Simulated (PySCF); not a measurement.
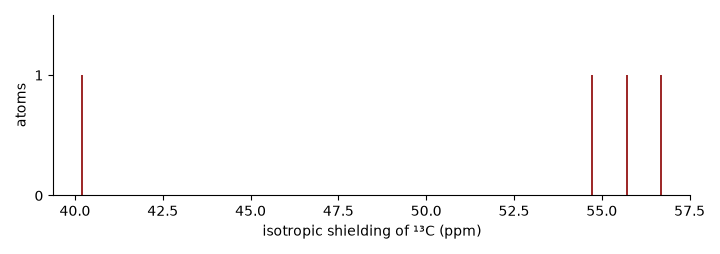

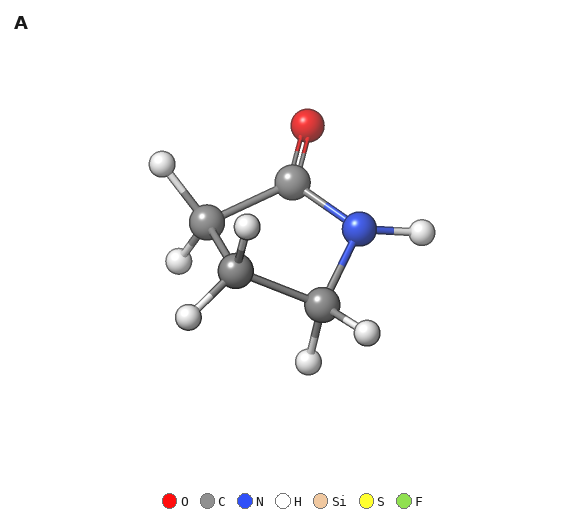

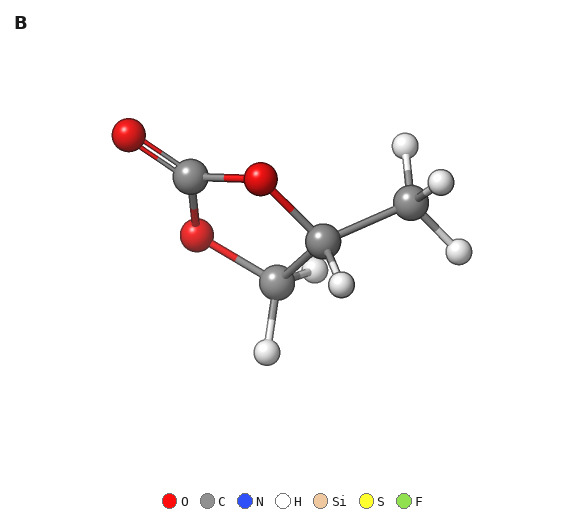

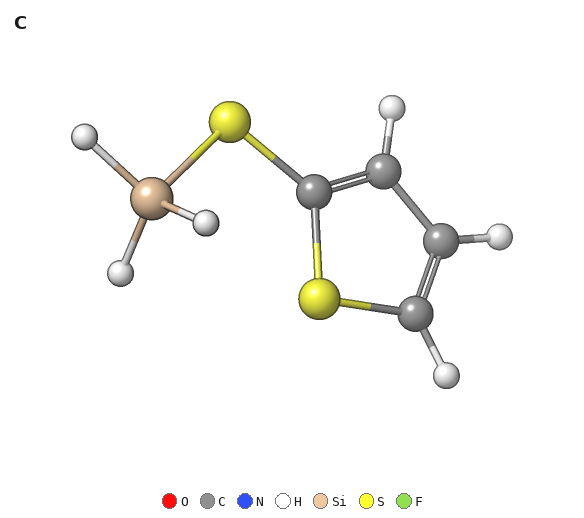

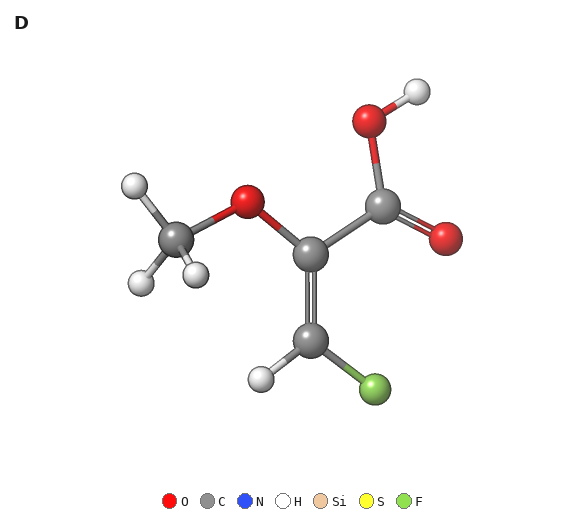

The sticks are computed shieldings of one of the molecules, for one fixed geometry (GFN2-xTB) with near-equal lines merged to their mean. Low shielding means a high chemical shift. Method: GIAO PBE0/pcSseg-1 NMR shielding, non-relativistic, gas phase (PySCF 2.14.0).

Match the spectrum to a structure.

C, `[SiH3]Sc1cccs1`. Its 4 C atoms give lines at 40.2, 54.7, 55.7, 56.7 ppm.

The geometry is semi-empirical. Around Si such bond lengths and angles can be off by a tenth of an ångström or more and by several degrees, and values that hang on the shape move with them.

Timing: 4 timed runs behind this (PBE0/pcSseg-1 NMR shielding; inputs of 13 atoms) took 13 to 22 s of wall time each, on one thread (processor not recorded).
